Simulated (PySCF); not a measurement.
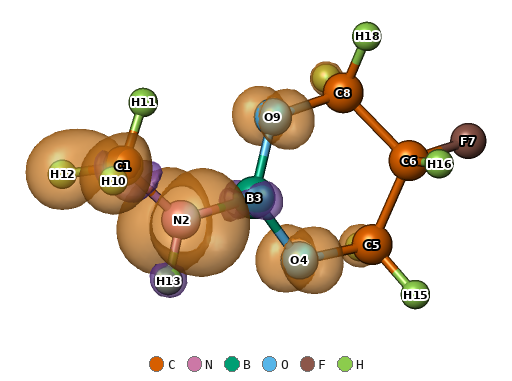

Figure 1: C4H9BFNO2 (SMILES C[NH+]B1OCC(F)CO1) (charge +1, doublet). Isosurfaces of the spin density at +0.02 (orange) and −0.02 e/Å³ (purple), seen at a tilt.

Geometry: GFN2-xTB.

All numbers below come from UKS B3LYP, pcH-1 on B C F H N O, non-relativistic, mean-field spin-orbit, GIAO (PySCF).

```xyz
18

C     2.9996   -0.2056    0.2380
N     1.9265   -0.1460   -0.6696
B     0.5294   -0.0997   -0.3498
O    -0.3342   -0.0869   -1.3972
C    -1.7167   -0.0324   -1.1792
C    -2.0671    0.5590    0.1925
F    -3.3783    0.3268    0.4681
C    -1.1928   -0.0391    1.3089
O     0.1645   -0.0640    0.9550
H     3.7236    0.5969    0.0349
H     2.6336   -0.1488    1.2612
H     3.5791   -1.1314    0.0968
H     2.1797   -0.1579   -1.6525
H    -2.1383   -1.0471   -1.2486
H    -2.1607    0.5568   -1.9923
H    -1.9312    1.6523    0.1711
H    -1.5382   -1.0631    1.5143
H    -1.2873    0.5365    2.2369
```

Which atoms carry the spin?

Answer. The unpaired spin (1 electron) lies mostly on N2 (about 0.6), O4 (about 0.1) and C1 (about 0.1), in electrons by Hirshfeld's partition.

The PySCF run behind this (18 atoms in its input) needed 1.8 min (wall time) on one thread of Arm Neoverse V1, with a peak memory of 1.1 GiB. The host was shared, so the time is rough.
